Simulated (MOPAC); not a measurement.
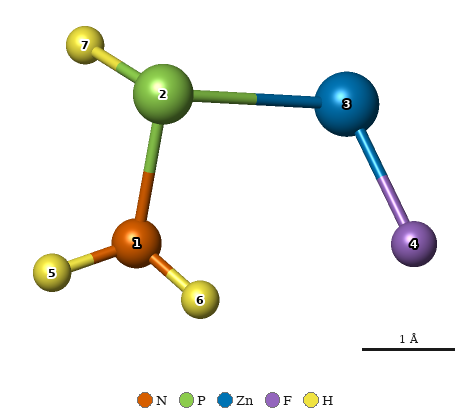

**Figure 1.** The starting structure (ball-and-stick view, seen at a tilt; atoms are numbered from 1 in the order of the input). Sticks mark near contacts.

Geometry relaxation, with input and output: ZnPNH₃F (charge −1) (part 1 of 3)

The run: geometry relaxation of ZnPNH₃F, charge −1, multiplicity 2. Method and program: PM7-HH, unrestricted, dispersion built in, COSMO solvent ethanol (MOPAC 23.2.5).

The geometry comes from this level: GFN2-xTB.

Input (mopac_ase.py):
```python
from ase.calculators.mopac import MOPAC
from ase.optimize import BFGS
from ase import Atoms

molecule = Atoms(
    ['N', 'P', 'Zn', 'F', 'H', 'H', 'H'],
    positions=[
        [-0.310080, 0.736980, -0.475000],
        [0.308870, 0.381510, 1.075410],
        [0.834290, -1.754540, 0.307650],
        [-0.667150, -2.273850, -0.515110],
        [-0.575440, 1.711490, -0.577620],
        [-1.122850, 0.160620, -0.682240],
        [1.532370, 1.037800, 0.866910],
    ],
)
pm = MOPAC(label="job", method="PM7-HH", task="1SCF GRADIENTS EPS=24.9 AUX(PRECISION=6) THREADS=1 UHF DOUBLET", charge=-1)
molecule.calc = pm
opt = BFGS(molecule, trajectory="opt.traj")
done = opt.run(fmax=0.05, steps=80)
print("converged:", done)
epot = molecule.get_potential_energy()
print("E =", round(epot, 6), "eV")
print("forces (eV/A):")
for sym, f in zip(molecule.get_chemical_symbols(), molecule.get_forces()):
    print(f"{sym:2s} {f[0]:10.5f} {f[1]:10.5f} {f[2]:10.5f}")
print("dipole (e A):", molecule.get_dipole_moment().round(4))
print("final positions (A):")
for atom in molecule:
    print(f"{atom.symbol:2s} {atom.x:11.6f} {atom.y:11.6f} {atom.z:11.6f}")
```

Launched with:
```bash
export ASE_MOPAC_COMMAND="mopac PREFIX.mop > /dev/null 2>&1"
python mopac_ase.py
```

What the program printed:
```
Step          Energy          fmax
BFGS:    0        -9.456965        6.492994
BFGS:    1       -10.317056        4.277673
BFGS:    2       -11.163059        1.342827
BFGS:    3       -11.237211        1.104549
BFGS:    4       -11.312077        0.561303
BFGS:    5       -11.333794        0.576741
BFGS:    6       -11.359313        0.586490
BFGS:    7       -11.394969        0.634653
BFGS:    8       -11.429995        0.458487
BFGS:    9       -11.435715        0.505510
BFGS:   10       -11.481358        0.549978
BFGS:   11       -11.498539        0.691806
BFGS:   12       -11.541872        0.847289
BFGS:   13       -11.577499        0.998268
BFGS:   14       -11.656502        0.940510
BFGS:   15       -11.734286        0.874978
BFGS:   16       -11.856492        1.091540
BFGS:   17       -11.895816        1.809629
BFGS:   18       -11.974996        0.541269
BFGS:   19       -11.985724        0.379467
BFGS:   20       -11.996849        0.471255
BFGS:   21       -11.994496        0.630410
BFGS:   22       -12.011803        0.697101
BFGS:   23       -12.090691        0.999220
BFGS:   24       -12.149822        0.768060
BFGS:   25       -12.190266        0.666904
BFGS:   26       -12.180649        0.705270
BFGS:   27       -12.196109        0.645541
BFGS:   28       -12.214587        0.269211
BFGS:   29       -12.216619        0.243794
BFGS:   30       -12.215550        0.239060
BFGS:   31       -12.217936        0.309672
BFGS:   32       -12.221384        0.433868
BFGS:   33       -12.251595        0.784015
BFGS:   34       -12.285472        1.436852
BFGS:   35       -12.270692        2.048890
BFGS:   36       -12.393604        1.944402
BFGS:   37       -12.724146        2.909923
BFGS:   38       -12.850110        3.097855
BFGS:   39       -13.040515        1.921568
BFGS:   40       -13.105941        1.011335
BFGS:   41       -13.089841        1.883987
BFGS:   42       -13.200356        0.897753
BFGS:   43       -13.237791        0.616113
BFGS:   44       -13.317930        0.607730
BFGS:   45       -13.427759        0.743662
BFGS:   46       -13.449497        0.531772
BFGS:   47       -13.483114        0.522511
BFGS:   48       -13.510386        0.716222
BFGS:   49       -13.547971        1.006738
BFGS:   50       -13.573556        0.845262
BFGS:   51       -13.618495        0.653970
BFGS:   52       -13.646121        0.472735
BFGS:   53       -13.664321        0.543082
BFGS:   54       -13.686502        0.685860
BFGS:   55       -13.710562        0.585986
BFGS:   56       -13.739735        0.634227
BFGS:   57       -13.743742        0.552797
BFGS:   58       -13.776202        0.840013
BFGS:   59       -13.744740        0.480653
BFGS:   60       -13.768162        0.259763
BFGS:   61       -13.790193        0.236854
BFGS:   62       -13.811607        0.159274
BFGS:   63       -13.820352        0.154597
BFGS:   64       -13.828508        0.137515
BFGS:   65       -13.840528        0.127078
BFGS:   66       -13.839307        0.105126
BFGS:   67       -13.810550        0.157162
BFGS:   68       -13.846499        0.075727
BFGS:   69       -13.848947        0.065577
BFGS:   70       -13.856394        0.077509
BFGS:   71       -13.864549        0.073201
BFGS:   72       -13.862817        0.051945
BFGS:   73       -13.860462        0.028508
converged: True
E = -13.860462 eV
forces (eV/A):
N     0.00114    0.00515   -0.00759
P    -0.00426   -0.00431    0.00161
Zn   -0.01353   -0.00878    0.00695
F     0.01848   -0.00508    0.00763
H    -0.01658   -0.01678   -0.01601
H     0.01412    0.00419    0.00979
H     0.00063    0.02561   -0.00240
dipole (e A): [-2.47    2.5731 -2.3466]
final positions (A):
N    -1.126683    0.622768   -0.984073
P     1.495042   -0.653057    1.300313
Zn    0.144411   -0.204275    0.082097
F     0.089138   -1.911425    0.232673
H    -1.267499    1.627296   -0.972841
H    -1.734617    0.121491   -1.622070
H     2.400218    0.397211    1.963901
```

Trajectory as extended XYZ (Å, eV, eV/Å), 64 of the 74 frames kept, from step=0 to step=73:
```
7
Properties=species:S:1:pos:R:3:forces:R:3 step=0 energy=-9.45697
N    -0.3101    0.7370   -0.4750   -1.4029   1.3497  -2.4914
P     0.3089    0.3815    1.0754    1.5848  -5.5911   2.8960
Zn    0.8343   -1.7545    0.3076   -2.0404   2.2493   0.7774
F    -0.6672   -2.2738   -0.5151    1.2615   0.0425   0.6400
H    -0.5754    1.7115   -0.5776   -0.3617   1.3112  -0.7577
H    -1.1228    0.1606   -0.6822   -1.0362  -0.6724  -1.0382
H     1.5324    1.0378    0.8669    1.9949   1.3107  -0.0261
7
Properties=species:S:1:pos:R:3:forces:R:3 step=1 energy=-10.31706
N    -0.3301    0.7563   -0.5106   -0.5667   0.4246  -0.8881
P     0.3315    0.3016    1.1168    1.5226  -3.9291   0.7366
Zn    0.8051   -1.7224    0.3188   -1.7652   1.9678   0.7374
F    -0.6491   -2.2732   -0.5060    1.1274   0.0061   0.5899
H    -0.5806    1.7302   -0.5884   -0.4251   1.0230  -0.4031
H    -1.1377    0.1510   -0.6971   -0.7619  -0.1412  -0.8508
H     1.5609    1.0565    0.8665    0.8689   0.6489   0.0781
7
Properties=species:S:1:pos:R:3:forces:R:3 step=2 energy=-11.16306
N    -0.3583    0.7788   -0.5562   -0.2083  -0.1786  -0.1908
P     0.3970    0.1256    1.1586    1.3199  -0.0746  -0.2354
Zn    0.7283   -1.6369    0.3505   -0.7901   0.1741   0.0146
F    -0.6003   -2.2728   -0.4805    0.7101  -0.1434   0.4290
H    -0.5985    1.7754   -0.6074   -0.3445   0.0331   0.1759
H    -1.1716    0.1424   -0.7344   -0.2109   0.6727  -0.4775
H     1.6034    1.0874    0.8694   -0.4761  -0.4834   0.2843
7
Properties=species:S:1:pos:R:3:forces:R:3 step=3 energy=-11.23721
N    -0.3671    0.7804   -0.5682   -0.0861  -0.0466  -0.1914
P     0.4288    0.0960    1.1636    0.9394   0.5765  -0.0715
Zn    0.7033   -1.6208    0.3555   -0.3659  -0.2771  -0.1442
F    -0.5809   -2.2751   -0.4695    0.4273  -0.2690   0.2776
H    -0.6068    1.7830   -0.6077   -0.2934  -0.1430   0.2522
H    -1.1805    0.1517   -0.7481   -0.2210   0.6333  -0.3692
H     1.6032    1.0848    0.8744   -0.4004  -0.4741   0.2464
7
Properties=species:S:1:pos:R:3:forces:R:3 step=5 energy=-11.33379
N    -0.3784    0.7850   -0.5925    0.0464   0.1673  -0.2002
P     0.4979    0.0901    1.1699   -0.1037   0.0789   0.0771
Zn    0.6682   -1.6168    0.3566    0.2798  -0.0551   0.1048
F    -0.5477   -2.2962   -0.4490   -0.1753  -0.5437  -0.0790
H    -0.6295    1.7833   -0.5947   -0.1790  -0.0515   0.2669
H    -1.2030    0.1896   -0.7797   -0.2158   0.2875  -0.1697
H     1.5924    1.0649    0.8895    0.3475   0.1166   0.0001
7
Properties=species:S:1:pos:R:3:forces:R:3 step=6 energy=-11.35931
N    -0.3803    0.7906   -0.6050   -0.0440   0.1362  -0.1857
P     0.5182    0.0913    1.1728   -0.3419  -0.1350   0.0850
Zn    0.6643   -1.6170    0.3598    0.2597  -0.0199   0.0837
F    -0.5416   -2.3175   -0.4445   -0.1579  -0.4999  -0.0584
H    -0.6417    1.7817   -0.5832   -0.1154   0.0933   0.2509
H    -1.2160    0.2100   -0.7946   -0.1187   0.1602  -0.1037
H     1.5971    1.0609    0.8946    0.5182   0.2651  -0.0717
7
Properties=species:S:1:pos:R:3:forces:R:3 step=7 energy=-11.39497
N    -0.3855    0.8027   -0.6300   -0.2529   0.1449  -0.1292
P     0.5462    0.0891    1.1792   -0.4761  -0.2404   0.0849
Zn    0.6613   -1.6177    0.3665    0.1022  -0.0793  -0.0601
F    -0.5329   -2.3641   -0.4368    0.0113  -0.3406   0.0647
H    -0.6650    1.7821   -0.5582    0.0230   0.2681   0.2176
H    -1.2405    0.2481   -0.8224    0.0505  -0.0522  -0.0391
H     1.6164    1.0598    0.9017    0.5420   0.2995  -0.1389
7
Properties=species:S:1:pos:R:3:forces:R:3 step=8 energy=-11.42999
N    -0.3956    0.8173   -0.6557   -0.3951   0.2297  -0.0369
P     0.5653    0.0834    1.1865   -0.3531  -0.1495   0.0493
Zn    0.6592   -1.6204    0.3710   -0.0343  -0.1325  -0.1968
F    -0.5231   -2.4141   -0.4276    0.1576  -0.1905   0.1860
H    -0.6864    1.7877   -0.5304    0.1248   0.3204   0.1591
H    -1.2628    0.2829   -0.8499    0.1430  -0.2093  -0.0201
H     1.6433    1.0632    0.9061    0.3571   0.1317  -0.1406
7
Properties=species:S:1:pos:R:3:forces:R:3 step=9 energy=-11.43572
N    -0.4131    0.8371   -0.6816   -0.3933   0.3142   0.0462
P     0.5804    0.0759    1.1942   -0.1168  -0.0469   0.0211
Zn    0.6557   -1.6254    0.3715   -0.1122  -0.0909  -0.2481
F    -0.5096   -2.4676   -0.4142    0.2411  -0.0780   0.2366
H    -0.7056    1.7988   -0.4998    0.1556   0.3146   0.0986
H    -1.2830    0.3139   -0.8785    0.1539  -0.2845  -0.0227
H     1.6753    1.0673    0.9083    0.0717  -0.1285  -0.1317
7
Properties=species:S:1:pos:R:3:forces:R:3 step=10 energy=-11.48136
N    -0.4395    0.8656   -0.7100   -0.3371   0.4069   0.1525
P     0.5993    0.0641    1.2037    0.1352   0.0663   0.0320
Zn    0.6476   -1.6302    0.3684   -0.0788  -0.0202  -0.2749
F    -0.4889   -2.5280   -0.3945    0.2266  -0.0283   0.2393
H    -0.7248    1.8172   -0.4648    0.1231   0.2021  -0.0093
H    -1.3039    0.3435   -0.9118    0.1204  -0.2655  -0.0320
H     1.7102    1.0678    0.9089   -0.1895  -0.3612  -0.1077
7
Properties=species:S:1:pos:R:3:forces:R:3 step=12 energy=-11.54187
N    -0.5451    0.9867   -0.7982   -0.0386   0.5134   0.3051
P     0.6911    0.0163    1.2434    0.4829   0.1016   0.2888
Zn    0.6099   -1.6354    0.3449    0.1042   0.1442  -0.2925
F    -0.4019   -2.7303   -0.3119    0.1246   0.0849   0.1978
H    -0.7898    1.8865   -0.3553   -0.1590  -0.3170  -0.4151
H    -1.3726    0.4348   -1.0292    0.0065   0.1284   0.0467
H     1.8083    1.0415    0.9063   -0.5206  -0.6556  -0.1308
7
Properties=species:S:1:pos:R:3:forces:R:3 step=13 energy=-11.57750
N    -0.6263    1.0878   -0.8547    0.1779   0.4362   0.3433
P     0.7749   -0.0258    1.2811    0.4967  -0.0842   0.4127
Zn    0.5774   -1.6307    0.3197    0.0968   0.1008  -0.3249
F    -0.3298   -2.8696   -0.2435    0.1647   0.2943   0.2327
H    -0.8400    1.9324   -0.2900   -0.3963  -0.6050  -0.6880
H    -1.4208    0.5010   -1.1135   -0.0345   0.4701   0.1979
H     1.8645    1.0049    0.9008   -0.5052  -0.6122  -0.1738
7
Properties=species:S:1:pos:R:3:forces:R:3 step=14 energy=-11.65650
N    -0.6976    1.1847   -0.8862    0.4916  -0.2159  -0.0865
P     0.8599   -0.0749    1.3227    0.1700  -0.4651   0.4724
Zn    0.5416   -1.6165    0.2860    0.1967   0.1728  -0.2295
F    -0.2577   -2.9603   -0.1757    0.0920   0.3083   0.1881
H    -0.8819    1.9650   -0.2624   -0.7338  -0.3438  -0.4774
H    -1.4529    0.5482   -1.1736   -0.0123   0.8082   0.4195
H     1.8885    0.9538    0.8891   -0.2043  -0.2644  -0.2865
7
Properties=species:S:1:pos:R:3:forces:R:3 step=15 energy=-11.73429
N    -0.7251    1.2284   -0.9044    0.5505  -0.4324  -0.2343
P     0.9203   -0.1166    1.3548   -0.0615  -0.6873   0.5380
Zn    0.5175   -1.5989    0.2654    0.2339   0.1781  -0.1847
F    -0.2133   -2.9920   -0.1351    0.0212   0.2378   0.1425
H    -0.9172    1.9759   -0.2631   -0.7418  -0.1124  -0.2753
H    -1.4701    0.5855   -1.1974   -0.0381   0.7543   0.3918
H     1.8879    0.9177    0.8798    0.0357   0.0619  -0.3780
7
Properties=species:S:1:pos:R:3:forces:R:3 step=16 energy=-11.85649
N    -0.7888    1.3285   -0.9671    0.4075  -0.0784   0.1853
P     1.0675   -0.2246    1.4365   -0.2892  -1.0198   0.2603
Zn    0.4607   -1.5593    0.2222    0.0508  -0.2820  -0.0272
F    -0.1066   -3.0936   -0.0371    0.1950   0.7440   0.2060
H    -1.0151    2.0080   -0.2450   -0.4545  -0.2806  -0.4633
H    -1.5252    0.6951   -1.2682   -0.0883   0.4746   0.2520
H     1.9075    0.8458    0.8587    0.1787   0.4421  -0.4132
7
Properties=species:S:1:pos:R:3:forces:R:3 step=17 energy=-11.89582
N    -0.7674    1.3440   -0.9636    0.3972  -1.0003  -0.4365
P     1.1826   -0.3630    1.5236   -0.3656  -0.9092  -0.3080
Zn    0.4121   -1.4913    0.1779    0.3482   0.5744   0.4848
F    -0.0334   -3.0062    0.0276   -0.2019  -0.4558  -0.0299
H    -1.0950    1.9904   -0.3455   -0.2925   1.4815   0.9972
H    -1.5289    0.7543   -1.2383   -0.1730  -0.4357  -0.5302
H     1.8300    0.7718    0.8184    0.2876   0.7451  -0.1774
7
Properties=species:S:1:pos:R:3:forces:R:3 step=19 energy=-11.98572
N    -0.7688    1.3286   -0.9730   -0.0681  -0.1764   0.3290
P     1.1573   -0.3515    1.4992    0.1111  -0.2450  -0.0721
Zn    0.4238   -1.5067    0.2021    0.0460  -0.1149   0.0075
F    -0.0513   -3.0376    0.0121   -0.0433   0.0850   0.0528
H    -1.0831    2.0123   -0.3053   -0.0047   0.2491  -0.0766
H    -1.5401    0.7435   -1.2648   -0.0026  -0.0173  -0.2292
H     1.8622    0.8113    0.8296   -0.0384   0.2196  -0.0114
7
Properties=species:S:1:pos:R:3:forces:R:3 step=20 energy=-11.99685
N    -0.7619    1.3090   -0.9594   -0.1575  -0.0774   0.4374
P     1.1629   -0.3737    1.4988    0.3515   0.1728  -0.0108
Zn    0.4234   -1.5029    0.2067    0.0133  -0.0377  -0.1583
F    -0.0551   -3.0166    0.0110   -0.1249  -0.1687   0.0150
H    -1.0834    2.0237   -0.3166    0.0451   0.0826  -0.2181
H    -1.5386    0.7364   -1.2689    0.0440   0.0403  -0.1873
H     1.8527    0.8242    0.8283   -0.1715  -0.0118   0.1223
```

Run time: the MOPAC run behind this (7 atoms in its input) needed 4.5 s of wall time on one thread of AMD EPYC 9R14 (Zen 4). The host was shared with other jobs, which can slow a run.
